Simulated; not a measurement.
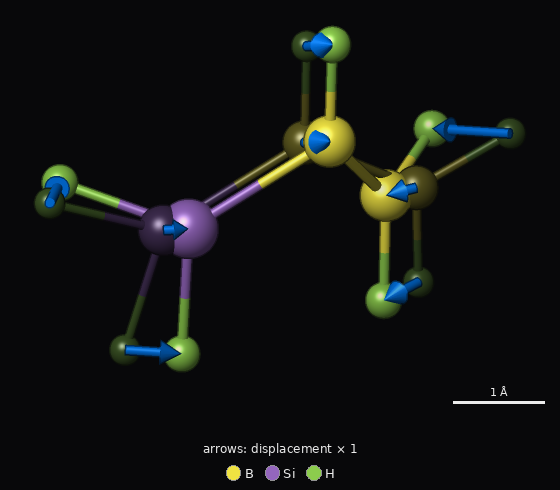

A relaxation of B2SiH5 (charge −1). The starting structure is drawn faded, the final one solid; blue arrows show the displacements, at their true length. The two geometries are superimposed by the best rigid fit.

The picture is a ball-and-stick view, seen at a tilt.

These are results of an electronic-structure code, RKS PBE0-D4/def2-TZVPD, not measurements. Settings: force threshold 0.005 eV/Å; at most 200 steps.

Question: What happened in the run?

Answer: The largest move after the best rigid fit is that of an H atom, 1.04 Å. Largest moves by element: H 1.04 Å, B 0.63 Å, Si 0.28 Å. Some distances before and after: B–Si 3.047 → 2.420 Å, B–Si 1.854 → 1.879 Å, B–H 1.227 → 1.202 Å, B–B 1.606 → 1.616 Å. Among the angles between lasting bonds that change: B–B–Si 123.3° → 87.3°, B–B–H 121.9° → 134.4°, Si–B–H 114.8° → 125.3°. The energy falls by 21.3 kJ/mol in 23 accepted moves (26 points after the start). The largest force component goes from 1.1 to 0.005 eV/Å. The line search rejected the trial steps at points 6, 14, 25 of the run, counted from 0. Cost: 63 s on 2 threads of Intel Xeon 6975P-C, with other jobs on the host.
